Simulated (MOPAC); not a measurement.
**CH6AsSe+ (SMILES [AsH3+]C[SeH]) at PM7-TS**

Aim: the energy change on altering one bond length of CH6AsSe+ at PM7-TS, from 2 runs. 

The results are computed with MOPAC 23.2.5.

8 further runs of the same task are left out: 2 that didn't finish, 6 set aside as unsound or not needed.

### 1 Starting point

CH6AsSe+ has 9 atoms, charge +1, and is taken as a singlet. As SMILES, `[AsH3+]C[SeH]`. The shape comes from GFN2-xTB, which is rough for such elements, and wasn't checked as a minimum. This is one conformer, not always the lowest.

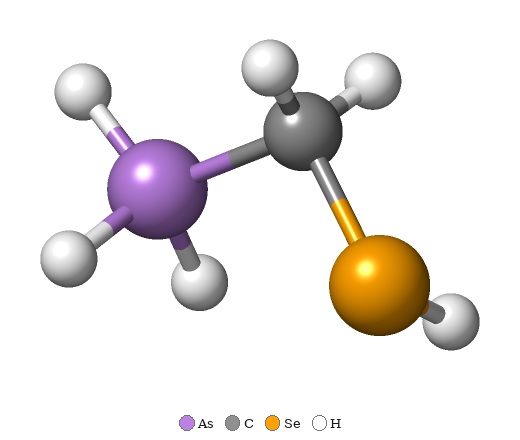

Viewed from a chosen angle; arsenic purple, carbon grey, selenium orange, hydrogen white.

### 2 A single-point energy at PM7-TS

input.mop reads:

```
pm7-ts charge=1 pl mullik 1scf aux(precision=9) threads=1
energy of CH6AsSe
[AsH3+]C[SeH]
As    -0.349550     0.864210    -0.701530
C      0.723640    -0.602150     0.038060
Se     0.288320    -0.728300     1.989660
H     -1.777300     0.602300    -0.476500
H     -0.194280     1.173050    -2.139650
H     -0.072130     2.096620     0.042360
H      1.789160    -0.363220    -0.056210
H      0.521830    -1.548240    -0.473650
H     -0.929700    -1.494270     1.777460
```

Run with:

```bash
$ mopac input.mop
```

input.out:

```text
MOPAC v23.2.5
PM7-TS CALCULATION RESULTS

 *  PM7-TS     - Calculate barrier height using PM7-TS
 *
 *
 *
 *                 CHARGE ON SYSTEM = +1
 *
 *
 *
 *  1SCF       - DO 1 SCF AND THEN STOP
 *  THREADS=1  - MULTI-THREADING NOT USED
 *  AUX        - OUTPUT AUXILIARY INFORMATION
 *  MULLIK     - THE MULLIKEN ANALYSIS TO BE PERFORMED
 *  PL         - MONITOR CONVERGENCE IN DENSITY MATRIX
pm7-ts charge=1 pl mullik 1scf aux(precision=9) threads=1
 energy of CH6AsSe
 [AsH3+]C[SeH]
   ATOM   CHEMICAL          X               Y               Z
  NUMBER   SYMBOL      (ANGSTROMS)     (ANGSTROMS)     (ANGSTROMS)

     1      As         -0.34955000  *   0.86421000  *  -0.70153000  *
     2       C          0.72364000  *  -0.60215000  *   0.03806000  *
     3      Se          0.28832000  *  -0.72830000  *   1.98966000  *
     4       H         -1.77730000  *   0.60230000  *  -0.47650000  *
     5       H         -0.19428000  *   1.17305000  *  -2.13965000  *
     6       H         -0.07213000  *   2.09662000  *   0.04236000  *
     7       H          1.78916000  *  -0.36322000  *  -0.05621000  *
     8       H          0.52183000  *  -1.54824000  *  -0.47365000  *
     9       H         -0.92970000  *  -1.49427000  *   1.77746000  *

          CARTESIAN COORDINATES

    NO.       ATOM           X           Y           Z

     1        As         -0.3496      0.8642     -0.7015
     2         C          0.7236     -0.6022      0.0381
     3        Se          0.2883     -0.7283      1.9897
     4         H         -1.7773      0.6023     -0.4765
     5         H         -0.1943      1.1730     -2.1397
     6         H         -0.0721      2.0966      0.0424
     7         H          1.7892     -0.3632     -0.0562
     8         H          0.5218     -1.5482     -0.4737
     9         H         -0.9297     -1.4943      1.7775

           Empirical Formula: C H6 As Se  =     9 atoms

      MOLECULAR POINT GROUP   :   C1

      RHF CALCULATION, NO. OF DOUBLY OCCUPIED LEVELS = 10

 ITERATION   1 PLS= 0.100E+01 0.000E+00 ENERGY     2903.499582 DELTAE 2803.4995822
 ITERATION   2 PLS= 0.124E+01 0.000E+00 ENERGY      175.926665 DELTAE-2727.5729175
 ITERATION   3 PLS= 0.456E-01 0.000E+00 ENERGY      165.577925 DELTAE  -10.3487398
 ITERATION   4 PLS= 0.300E-01 0.000E+00 ENERGY      151.044913 DELTAE  -14.5330121
 ITERATION   5 PLS= 0.302E-01 0.000E+00 ENERGY      154.267034 DELTAE    3.2221209
 ITERATION   6 PLS= 0.135E-01 0.000E+00 ENERGY      153.892117 DELTAE   -0.3749165
 ITERATION   7 PLS= 0.804E-02 0.000E+00 ENERGY      153.515397 DELTAE   -0.3767199
 ITERATION   8 PLS= 0.188E-02 0.000E+00 ENERGY      153.751373 DELTAE    0.2359761
 ITERATION   9 PLS= 0.713E-03 0.000E+00 ENERGY      153.748964 DELTAE   -0.0024098
 ITERATION  10 PLS= 0.368E-03 0.000E+00 ENERGY      153.747526 DELTAE   -0.0014374
 ITERATION  11 PLS= 0.124E-03 0.000E+00 ENERGY      153.748029 DELTAE    0.0005026

 -------------------------------------------------------------------------------
 pm7-ts charge=1 pl mullik 1scf aux(precision=9) threads=1
 energy of CH6AsSe
 [AsH3+]C[SeH]

     1SCF WAS SPECIFIED, SO BFGS WAS NOT USED
     SCF FIELD WAS ACHIEVED

                              PM7-TS CALCULATION
 ITERATION   1 PLS= 0.834E-04 0.000E+00 ENERGY      153.747995 DELTAE   53.7479949
 ITERATION   2 PLS= 0.602E-04 0.000E+00 ENERGY      153.747977 DELTAE   -0.0000174
 ITERATION   3 PLS= 0.443E-04 0.000E+00 ENERGY      153.747968 DELTAE   -0.0000091
 ITERATION   4 PLS= 0.327E-04 0.000E+00 ENERGY      153.747928 DELTAE   -0.0000401

          FINAL HEAT OF FORMATION =        153.74796 KCAL/MOL =     643.28146 KJ/MOL

 *                    *
 * JOB ENDED NORMALLY *
 *                    *

 TOTAL JOB TIME:             0.02 SECONDS

 == MOPAC DONE ==
```

Run time: 0.04 s. Hardware: 1 thread of Arm Neoverse N1, shared host.

### 3 The distorted shape at the same level

mol.mop reads:

```
charge=1 mullik 1scf pl pm7-ts aux(precision=6) threads=1
energy of CH6AsSe

As    -0.617662     1.230546    -0.886299
C      0.723640    -0.602150     0.038060
Se     0.288320    -0.728300     1.989660
H     -2.045412     0.968636    -0.661269
H     -0.462392     1.539386    -2.324419
H     -0.340242     2.462956    -0.142409
H      1.789160    -0.363220    -0.056210
H      0.521830    -1.548240    -0.473650
H     -0.929700    -1.494270     1.777460
```

Run with:

```bash
$ mopac mol.mop
```

mol.out (excerpt; [...] marks lines left out):

```text
MOPAC v23.2.5
PM7-TS CALCULATION RESULTS
[...]
          CARTESIAN COORDINATES
    NO.       ATOM           X           Y           Z
     1        As         -0.6177      1.2305     -0.8863
     2         C          0.7236     -0.6022      0.0381
     3        Se          0.2883     -0.7283      1.9897
     4         H         -2.0454      0.9686     -0.6613
     5         H         -0.4624      1.5394     -2.3244
     6         H         -0.3402      2.4630     -0.1424
     7         H          1.7892     -0.3632     -0.0562
     8         H          0.5218     -1.5482     -0.4737
     9         H         -0.9297     -1.4943      1.7775
           Empirical Formula: C H6 As Se  =     9 atoms
      MOLECULAR POINT GROUP   :   C1
[...]
     SCF FIELD WAS ACHIEVED
[...]
          FINAL HEAT OF FORMATION =        189.69900 KCAL/MOL =     793.70063 KJ/MOL
 *                    *
 * JOB ENDED NORMALLY *
 *                    *
 TOTAL JOB TIME:             0.03 SECONDS
 == MOPAC DONE ==
```

It took 0.04 s on 1 thread of Arm Neoverse N1, shared host.

### 4 Summary of results

At PM7-TS:

```
                                                          quantity           value
                                    first shape: heat of formation  153.7 kcal/mol
                                distorted shape: heat of formation  189.7 kcal/mol
energy change with the As1–C2 bond stretched from 1.962 to 2.452 Å        1.559 eV
```

In words: With the As1–C2 bond stretched from 1.962 to 2.452 Å the energy rises by 1.56 eV (150 kJ/mol). The first shape isn't relaxed at this level, so the change isn't measured from a minimum.
